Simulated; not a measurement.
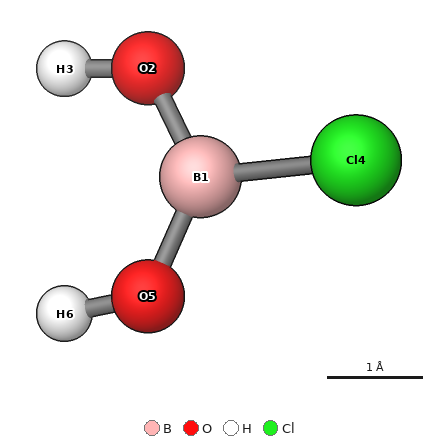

*The starting structure (ball-and-stick view, seen at a tilt; atoms are numbered from 1 in the order of the input).*

Bond lengths as drawn: B–Cl 1.80 Å, B–O 1.38 Å and H–O 0.97 Å.

Molecular dynamics, with input and output: BH₂ClO₂ (part 1 of 4)

System: BH₂ClO₂.
Method: RKS r2SCAN-D4/6-31G.

It belongs to a series of runs on one base structure; here: dynamics from the start. Figures and captions count atoms from 1; the log counts them from 0 in places.

## Output
```
Engine: dft, aarch64-unknown-linux-gnu
Functional definition: r2SCAN
  parameter k0 = 0.174
  parameter k1 = 0.065
  parameter a1 = 4.9479
  exchange = r2scan_x(k0 = k0, k1 = k1, a1 = a1)
  correlation = r2scan_c
531 factors; integrals over basis functions are off by at most 1.6e-4 eV
mean field evaluation 1: about -17316.8626 eV, gradient 6.1e1 eV
mean field evaluation 2: about -17305.4389 eV, gradient 9.9e1 eV
mean field evaluation 4: about -17323.3275 eV, gradient 1.8e0 eV
mean field evaluation 8: about -17323.3302 eV, gradient 1.7e-2 eV
mean field -17323.33015913 eV, -636.6206411732 hartree, gradient 1.8e-5 eV, S^2 0.000000; 0 other end points of the search recorded, 0 dependent functions left out
the calculation of the forces begins
reference -17323.33016498 eV, -636.6206413880 hartree; 20, 20 occupied and 24, 24 virtual orbitals, 531 factors
md step     0: t =     0.00 fs  T =   300.0 K  F+E_penalty+E_count = -17323.35283014 eV  E_kin = 0.155112 eV  conserved = -17323.19771814 eV  (23 SCF iters)
these checks for a lower state are left out or cut short: starts, cluster_reference, orbital_swaps, neighbouring_geometries, increment
531 factors; integrals over basis functions are off by at most 1.7e-4 eV
mean field evaluation 16: about -17323.3217 eV, gradient 6.5e-3 eV
mean field -17323.31483598 eV, -636.6200780577 hartree, gradient 2.0e-5 eV, S^2 0.000000; 0 other end points of the search recorded, 0 dependent functions left out
the calculation of the forces begins
reference -17323.31484182 eV, -636.6200782724 hartree; 20, 20 occupied and 24, 24 virtual orbitals, 531 factors
md step     1: t =     1.00 fs  T =   273.4 K  F+E_penalty+E_count = -17323.33751701 eV  E_kin = 0.141345 eV  conserved = -17323.19617350 eV  (27 SCF iters, 3 dispersion substeps)
[... from here on the SCF iterations and repeated set-up lines of each step are left out, up to the last step ...]
md step     2: t =     2.00 fs  T =   227.2 K  F+E_penalty+E_count = -17323.31185962 eV  E_kin = 0.117483 eV  conserved = -17323.19438834 eV  (26 SCF iters, 3 dispersion substeps)
md step     3: t =     3.00 fs  T =   205.6 K  F+E_penalty+E_count = -17323.30131449 eV  E_kin = 0.106280 eV  conserved = -17323.19507650 eV  (25 SCF iters, 3 dispersion substeps)
md step     4: t =     4.00 fs  T =   194.1 K  F+E_penalty+E_count = -17323.29693998 eV  E_kin = 0.100338 eV  conserved = -17323.19669802 eV  (25 SCF iters, 3 dispersion substeps)
md step     5: t =     5.00 fs  T =   154.8 K  F+E_penalty+E_count = -17323.27621012 eV  E_kin = 0.080017 eV  conserved = -17323.19636192 eV  (27 SCF iters, 3 dispersion substeps)
md step     6: t =     6.00 fs  T =    99.5 K  F+E_penalty+E_count = -17323.24525401 eV  E_kin = 0.051435 eV  conserved = -17323.19406541 eV  (26 SCF iters, 3 dispersion substeps)
md step     7: t =     7.00 fs  T =    83.4 K  F+E_penalty+E_count = -17323.23653838 eV  E_kin = 0.043102 eV  conserved = -17323.19376392 eV  (21 SCF iters, 3 dispersion substeps)
md step     8: t =     8.00 fs  T =   112.6 K  F+E_penalty+E_count = -17323.25393430 eV  E_kin = 0.058196 eV  conserved = -17323.19618367 eV  (27 SCF iters, 3 dispersion substeps)
md step     9: t =     9.00 fs  T =   130.4 K  F+E_penalty+E_count = -17323.26378125 eV  E_kin = 0.067425 eV  conserved = -17323.19697860 eV  (26 SCF iters, 3 dispersion substeps)
md step    10: t =    10.00 fs  T =   114.8 K  F+E_penalty+E_count = -17323.25375930 eV  E_kin = 0.059381 eV  conserved = -17323.19520888 eV  (26 SCF iters, 3 dispersion substeps)
md step    11: t =    11.00 fs  T =   107.1 K  F+E_penalty+E_count = -17323.24839528 eV  E_kin = 0.055384 eV  conserved = -17323.19405971 eV  (26 SCF iters, 3 dispersion substeps)
md step    12: t =    12.00 fs  T =   134.1 K  F+E_penalty+E_count = -17323.26362539 eV  E_kin = 0.069341 eV  conserved = -17323.19560203 eV  (26 SCF iters, 3 dispersion substeps)
md step    13: t =    13.00 fs  T =   158.2 K  F+E_penalty+E_count = -17323.27750992 eV  E_kin = 0.081821 eV  conserved = -17323.19736907 eV  (26 SCF iters, 3 dispersion substeps)
md step    14: t =    14.00 fs  T =   137.8 K  F+E_penalty+E_count = -17323.26541270 eV  E_kin = 0.071253 eV  conserved = -17323.19623698 eV  (26 SCF iters, 3 dispersion substeps)
md step    15: t =    15.00 fs  T =   101.8 K  F+E_penalty+E_count = -17323.24401753 eV  E_kin = 0.052621 eV  conserved = -17323.19382334 eV  (26 SCF iters, 3 dispersion substeps)
md step    16: t =    16.00 fs  T =   106.9 K  F+E_penalty+E_count = -17323.24691892 eV  E_kin = 0.055291 eV  conserved = -17323.19438973 eV  (25 SCF iters, 3 dispersion substeps)
md step    17: t =    17.00 fs  T =   142.0 K  F+E_penalty+E_count = -17323.26681341 eV  E_kin = 0.073437 eV  conserved = -17323.19657432 eV  (25 SCF iters, 3 dispersion substeps)
md step    18: t =    18.00 fs  T =   154.3 K  F+E_penalty+E_count = -17323.27254690 eV  E_kin = 0.079754 eV  conserved = -17323.19654552 eV  (25 SCF iters, 3 dispersion substeps)
md step    19: t =    19.00 fs  T =   141.6 K  F+E_penalty+E_count = -17323.26341474 eV  E_kin = 0.073221 eV  conserved = -17323.19453263 eV  (26 SCF iters, 3 dispersion substeps)
md step    20: t =    20.00 fs  T =   151.9 K  F+E_penalty+E_count = -17323.26751175 eV  E_kin = 0.078560 eV  conserved = -17323.19390925 eV  (26 SCF iters, 3 dispersion substeps)
md step    21: t =    21.00 fs  T =   198.7 K  F+E_penalty+E_count = -17323.29305256 eV  E_kin = 0.102740 eV  conserved = -17323.19604928 eV  (26 SCF iters, 3 dispersion substeps)
md step    22: t =    22.00 fs  T =   230.1 K  F+E_penalty+E_count = -17323.30979111 eV  E_kin = 0.118972 eV  conserved = -17323.19754692 eV  (28 SCF iters, 3 dispersion substeps)
md step    23: t =    23.00 fs  T =   209.6 K  F+E_penalty+E_count = -17323.29653239 eV  E_kin = 0.108373 eV  conserved = -17323.19593300 eV  (28 SCF iters, 3 dispersion substeps)
md step    24: t =    24.00 fs  T =   175.3 K  F+E_penalty+E_count = -17323.27591300 eV  E_kin = 0.090629 eV  conserved = -17323.19400459 eV  (25 SCF iters, 3 dispersion substeps)
md step    25: t =    25.00 fs  T =   171.9 K  F+E_penalty+E_count = -17323.27453521 eV  E_kin = 0.088896 eV  conserved = -17323.19524971 eV  (26 SCF iters, 3 dispersion substeps)
md step    26: t =    26.00 fs  T =   172.3 K  F+E_penalty+E_count = -17323.27560908 eV  E_kin = 0.089072 eV  conserved = -17323.19706868 eV  (26 SCF iters, 3 dispersion substeps)
md step    27: t =    27.00 fs  T =   132.4 K  F+E_penalty+E_count = -17323.25315508 eV  E_kin = 0.068463 eV  conserved = -17323.19607229 eV  (26 SCF iters, 3 dispersion substeps)
md step    28: t =    28.00 fs  T =    75.9 K  F+E_penalty+E_count = -17323.22088885 eV  E_kin = 0.039248 eV  conserved = -17323.19363000 eV  (25 SCF iters, 3 dispersion substeps)
md step    29: t =    29.00 fs  T =    62.4 K  F+E_penalty+E_count = -17323.21340896 eV  E_kin = 0.032286 eV  conserved = -17323.19354184 eV  (22 SCF iters, 3 dispersion substeps)
md step    30: t =    30.00 fs  T =    95.7 K  F+E_penalty+E_count = -17323.23230800 eV  E_kin = 0.049480 eV  conserved = -17323.19576871 eV  (27 SCF iters, 3 dispersion substeps)
md step    31: t =    31.00 fs  T =   122.0 K  F+E_penalty+E_count = -17323.24601156 eV  E_kin = 0.063101 eV  conserved = -17323.19660754 eV  (28 SCF iters, 3 dispersion substeps)
md step    32: t =    32.00 fs  T =   120.0 K  F+E_penalty+E_count = -17323.24223321 eV  E_kin = 0.062047 eV  conserved = -17323.19475926 eV  (27 SCF iters, 3 dispersion substeps)
md step    33: t =    33.00 fs  T =   133.0 K  F+E_penalty+E_count = -17323.24678020 eV  E_kin = 0.068787 eV  conserved = -17323.19352319 eV  (27 SCF iters, 3 dispersion substeps)
md step    34: t =    34.00 fs  T =   187.8 K  F+E_penalty+E_count = -17323.27595670 eV  E_kin = 0.097101 eV  conserved = -17323.19564429 eV  (26 SCF iters, 3 dispersion substeps)
md step    35: t =    35.00 fs  T =   234.0 K  F+E_penalty+E_count = -17323.30003094 eV  E_kin = 0.120980 eV  conserved = -17323.19754098 eV  (27 SCF iters, 3 dispersion substeps)
md step    36: t =    36.00 fs  T =   224.0 K  F+E_penalty+E_count = -17323.29150613 eV  E_kin = 0.115825 eV  conserved = -17323.19605729 eV  (27 SCF iters, 3 dispersion substeps)
md step    37: t =    37.00 fs  T =   191.1 K  F+E_penalty+E_count = -17323.27040472 eV  E_kin = 0.098783 eV  conserved = -17323.19374222 eV  (24 SCF iters, 3 dispersion substeps)
md step    38: t =    38.00 fs  T =   190.7 K  F+E_penalty+E_count = -17323.26915096 eV  E_kin = 0.098574 eV  conserved = -17323.19434182 eV  (26 SCF iters, 3 dispersion substeps)
md step    39: t =    39.00 fs  T =   210.8 K  F+E_penalty+E_count = -17323.27990310 eV  E_kin = 0.108984 eV  conserved = -17323.19645644 eV  (26 SCF iters, 3 dispersion substeps)
md step    40: t =    40.00 fs  T =   199.4 K  F+E_penalty+E_count = -17323.27224536 eV  E_kin = 0.103109 eV  conserved = -17323.19652347 eV  (26 SCF iters, 3 dispersion substeps)
md step    41: t =    41.00 fs  T =   155.3 K  F+E_penalty+E_count = -17323.24529197 eV  E_kin = 0.080311 eV  conserved = -17323.19400378 eV  (26 SCF iters, 3 dispersion substeps)
md step    42: t =    42.00 fs  T =   139.8 K  F+E_penalty+E_count = -17323.23474320 eV  E_kin = 0.072267 eV  conserved = -17323.19289756 eV  (26 SCF iters, 3 dispersion substeps)
md step    43: t =    43.00 fs  T =   177.6 K  F+E_penalty+E_count = -17323.25532747 eV  E_kin = 0.091803 eV  conserved = -17323.19549133 eV  (26 SCF iters, 3 dispersion substeps)
md step    44: t =    44.00 fs  T =   209.1 K  F+E_penalty+E_count = -17323.27119260 eV  E_kin = 0.108104 eV  conserved = -17323.19698089 eV  (26 SCF iters, 3 dispersion substeps)
md step    45: t =    45.00 fs  T =   195.2 K  F+E_penalty+E_count = -17323.25992637 eV  E_kin = 0.100920 eV  conserved = -17323.19494855 eV  (27 SCF iters, 3 dispersion substeps)
md step    46: t =    46.00 fs  T =   180.6 K  F+E_penalty+E_count = -17323.24863886 eV  E_kin = 0.093399 eV  conserved = -17323.19312198 eV  (27 SCF iters, 3 dispersion substeps)
md step    47: t =    47.00 fs  T =   209.2 K  F+E_penalty+E_count = -17323.26285294 eV  E_kin = 0.108153 eV  conserved = -17323.19463137 eV  (26 SCF iters, 3 dispersion substeps)
md step    48: t =    48.00 fs  T =   245.1 K  F+E_penalty+E_count = -17323.28137819 eV  E_kin = 0.126732 eV  conserved = -17323.19699864 eV  (26 SCF iters, 3 dispersion substeps)
md step    49: t =    49.00 fs  T =   229.5 K  F+E_penalty+E_count = -17323.27010304 eV  E_kin = 0.118684 eV  conserved = -17323.19632544 eV  (26 SCF iters, 3 dispersion substeps)
md step    50: t =    50.00 fs  T =   180.2 K  F+E_penalty+E_count = -17323.23919192 eV  E_kin = 0.093178 eV  conserved = -17323.19314772 eV  (27 SCF iters, 3 dispersion substeps)
md step    51: t =    51.00 fs  T =   171.0 K  F+E_penalty+E_count = -17323.23253322 eV  E_kin = 0.088415 eV  conserved = -17323.19318872 eV  (27 SCF iters, 3 dispersion substeps)
md step    52: t =    52.00 fs  T =   203.3 K  F+E_penalty+E_count = -17323.25006913 eV  E_kin = 0.105131 eV  conserved = -17323.19610032 eV  (27 SCF iters, 3 dispersion substeps)
md step    53: t =    53.00 fs  T =   210.3 K  F+E_penalty+E_count = -17323.25141127 eV  E_kin = 0.108735 eV  conserved = -17323.19617417 eV  (28 SCF iters, 3 dispersion substeps)
md step    54: t =    54.00 fs  T =   185.6 K  F+E_penalty+E_count = -17323.23366876 eV  E_kin = 0.095956 eV  conserved = -17323.19346359 eV  (26 SCF iters, 3 dispersion substeps)
md step    55: t =    55.00 fs  T =   194.6 K  F+E_penalty+E_count = -17323.23503575 eV  E_kin = 0.100628 eV  conserved = -17323.19234110 eV  (26 SCF iters, 3 dispersion substeps)
md step    56: t =    56.00 fs  T =   264.3 K  F+E_penalty+E_count = -17323.27106281 eV  E_kin = 0.136641 eV  conserved = -17323.19500333 eV  (24 SCF iters, 3 dispersion substeps)
md step    57: t =    57.00 fs  T =   328.9 K  F+E_penalty+E_count = -17323.30348841 eV  E_kin = 0.170036 eV  conserved = -17323.19744552 eV  (26 SCF iters, 3 dispersion substeps)
md step    58: t =    58.00 fs  T =   326.4 K  F+E_penalty+E_count = -17323.29675258 eV  E_kin = 0.168785 eV  conserved = -17323.19569306 eV  (26 SCF iters, 3 dispersion substeps)
md step    59: t =    59.00 fs  T =   294.9 K  F+E_penalty+E_count = -17323.27417109 eV  E_kin = 0.152459 eV  conserved = -17323.19293327 eV  (26 SCF iters, 3 dispersion substeps)
md step    60: t =    60.00 fs  T =   296.2 K  F+E_penalty+E_count = -17323.27297794 eV  E_kin = 0.153122 eV  conserved = -17323.19436429 eV  (26 SCF iters, 3 dispersion substeps)
md step    61: t =    61.00 fs  T =   300.2 K  F+E_penalty+E_count = -17323.27424901 eV  E_kin = 0.155214 eV  conserved = -17323.19682020 eV  (26 SCF iters, 3 dispersion substeps)
md step    62: t =    62.00 fs  T =   245.3 K  F+E_penalty+E_count = -17323.24205353 eV  E_kin = 0.126839 eV  conserved = -17323.19596076 eV  (26 SCF iters, 3 dispersion substeps)
md step    63: t =    63.00 fs  T =   150.9 K  F+E_penalty+E_count = -17323.18776130 eV  E_kin = 0.078004 eV  conserved = -17323.19263870 eV  (26 SCF iters, 3 dispersion substeps)
md step    64: t =    64.00 fs  T =    99.2 K  F+E_penalty+E_count = -17323.15874489 eV  E_kin = 0.051281 eV  conserved = -17323.19169339 eV  (25 SCF iters, 3 dispersion substeps)
md step    65: t =    65.00 fs  T =   114.1 K  F+E_penalty+E_count = -17323.16825936 eV  E_kin = 0.058979 eV  conserved = -17323.19466668 eV  (28 SCF iters, 3 dispersion substeps)
md step    66: t =    66.00 fs  T =   126.5 K  F+E_penalty+E_count = -17323.17490518 eV  E_kin = 0.065383 eV  conserved = -17323.19621711 eV  (26 SCF iters, 3 dispersion substeps)
md step    67: t =    67.00 fs  T =    97.7 K  F+E_penalty+E_count = -17323.15621077 eV  E_kin = 0.050516 eV  conserved = -17323.19361087 eV  (27 SCF iters, 3 dispersion substeps)
md step    68: t =    68.00 fs  T =    89.9 K  F+E_penalty+E_count = -17323.14879208 eV  E_kin = 0.046468 eV  conserved = -17323.19126436 eV  (26 SCF iters, 3 dispersion substeps)
md step    69: t =    69.00 fs  T =   156.0 K  F+E_penalty+E_count = -17323.18435292 eV  E_kin = 0.080648 eV  conserved = -17323.19398494 eV  (26 SCF iters, 3 dispersion substeps)
md step    70: t =    70.00 fs  T =   232.4 K  F+E_penalty+E_count = -17323.22490058 eV  E_kin = 0.120162 eV  conserved = -17323.19711547 eV  (26 SCF iters, 3 dispersion substeps)
md step    71: t =    71.00 fs  T =   240.3 K  F+E_penalty+E_count = -17323.22481181 eV  E_kin = 0.124230 eV  conserved = -17323.19546552 eV  (25 SCF iters, 3 dispersion substeps)
md step    72: t =    72.00 fs  T =   214.3 K  F+E_penalty+E_count = -17323.20563572 eV  E_kin = 0.110803 eV  conserved = -17323.19207450 eV  (27 SCF iters, 3 dispersion substeps)
md step    73: t =    73.00 fs  T =   234.6 K  F+E_penalty+E_count = -17323.21452028 eV  E_kin = 0.121319 eV  conserved = -17323.19271883 eV  (26 SCF iters, 3 dispersion substeps)
md step    74: t =    74.00 fs  T =   290.0 K  F+E_penalty+E_count = -17323.24352174 eV  E_kin = 0.149962 eV  conserved = -17323.19566438 eV  (27 SCF iters, 3 dispersion substeps)
md step    75: t =    75.00 fs  T =   306.3 K  F+E_penalty+E_count = -17323.24953216 eV  E_kin = 0.158350 eV  conserved = -17323.19612899 eV  (24 SCF iters, 3 dispersion substeps)
md step    76: t =    76.00 fs  T =   270.0 K  F+E_penalty+E_count = -17323.22498983 eV  E_kin = 0.139590 eV  conserved = -17323.19299090 eV  (27 SCF iters, 3 dispersion substeps)
md step    77: t =    77.00 fs  T =   258.5 K  F+E_penalty+E_count = -17323.21458027 eV  E_kin = 0.133646 eV  conserved = -17323.19086162 eV  (26 SCF iters, 3 dispersion substeps)
md step    78: t =    78.00 fs  T =   317.7 K  F+E_penalty+E_count = -17323.24609870 eV  E_kin = 0.164252 eV  conserved = -17323.19422395 eV  (26 SCF iters, 3 dispersion substeps)
md step    79: t =    79.00 fs  T =   371.5 K  F+E_penalty+E_count = -17323.27374212 eV  E_kin = 0.192075 eV  conserved = -17323.19683891 eV  (27 SCF iters, 3 dispersion substeps)
md step    80: t =    80.00 fs  T =   355.1 K  F+E_penalty+E_count = -17323.25998710 eV  E_kin = 0.183600 eV  conserved = -17323.19434695 eV  (27 SCF iters, 3 dispersion substeps)
md step    81: t =    81.00 fs  T =   323.3 K  F+E_penalty+E_count = -17323.23832718 eV  E_kin = 0.167182 eV  conserved = -17323.19156288 eV  (27 SCF iters, 3 dispersion substeps)
md step    82: t =    82.00 fs  T =   342.8 K  F+E_penalty+E_count = -17323.24779028 eV  E_kin = 0.177244 eV  conserved = -17323.19324548 eV  (26 SCF iters, 3 dispersion substeps)
md step    83: t =    83.00 fs  T =   374.4 K  F+E_penalty+E_count = -17323.26496601 eV  E_kin = 0.193570 eV  conserved = -17323.19640849 eV  (26 SCF iters, 3 dispersion substeps)
md step    84: t =    84.00 fs  T =   336.7 K  F+E_penalty+E_count = -17323.24313630 eV  E_kin = 0.174078 eV  conserved = -17323.19622233 eV  (27 SCF iters, 3 dispersion substeps)
md step    85: t =    85.00 fs  T =   236.5 K  F+E_penalty+E_count = -17323.18554391 eV  E_kin = 0.122267 eV  conserved = -17323.19207649 eV  (26 SCF iters, 3 dispersion substeps)
md step    86: t =    86.00 fs  T =   173.9 K  F+E_penalty+E_count = -17323.15060818 eV  E_kin = 0.089888 eV  conserved = -17323.19064569 eV  (27 SCF iters, 3 dispersion substeps)
md step    87: t =    87.00 fs  T =   182.1 K  F+E_penalty+E_count = -17323.15775681 eV  E_kin = 0.094171 eV  conserved = -17323.19446180 eV  (27 SCF iters, 3 dispersion substeps)
md step    88: t =    88.00 fs  T =   177.2 K  F+E_penalty+E_count = -17323.15547212 eV  E_kin = 0.091599 eV  conserved = -17323.19568708 eV  (27 SCF iters, 3 dispersion substeps)
```

The r2SCAN-D4/6-31G dynamics run behind this (6 atoms in its input) took 8 min of wall time on one thread of Arm Neoverse V2, with a peak memory of 0.1 GiB. Command: `dft run input.yaml --threads 1 --pin off --max-ram 2048MiB --backend cpu --events-out ev --progress --plain --runs-dir out`. The host was shared with other jobs. The program was a development build.
